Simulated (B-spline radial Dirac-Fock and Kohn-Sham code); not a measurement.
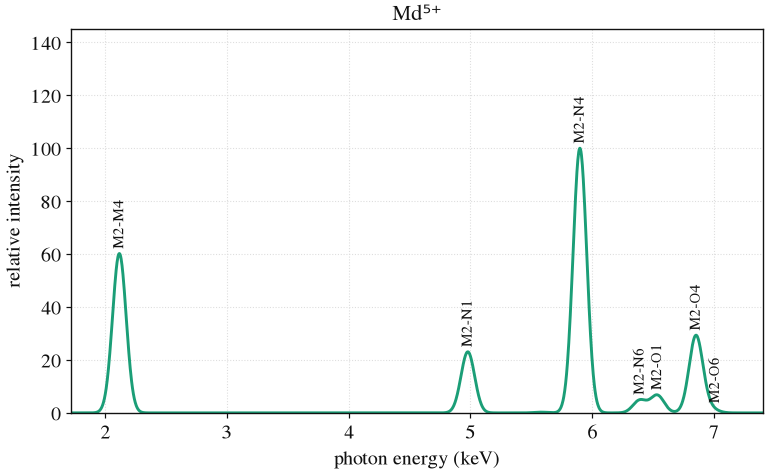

Figure. X-ray emission lines that fill an M2 (3p1/2) hole, broadened by a Gaussian of 130 eV full width, as by a silicon detector. Multiplet splitting by the open shell is left out. Species: Md⁵⁺ ([Rn] 5f10). Method: independent-particle rates on relativistic LDA orbitals of the hole state (multipoles to L = 3), energies from Dirac–Fock ΔSCF (computed with a B-spline radial atomic code). Widths ruled by Coster–Kronig decay come out up to twice the measured ones in this model.

The strongest line is M2-N4 at 5.8995 keV with 44.2 % of the photons, then M2-M4 at 2.1174 keV (27 %), M2-O4 at 6.8525 keV (13 %), M2-N1 at 4.9791 keV (10 %), M2-O1 at 6.5349 keV (2.9 %). The hole has a width of 16.0 eV and a fluorescence yield of 0.0136.
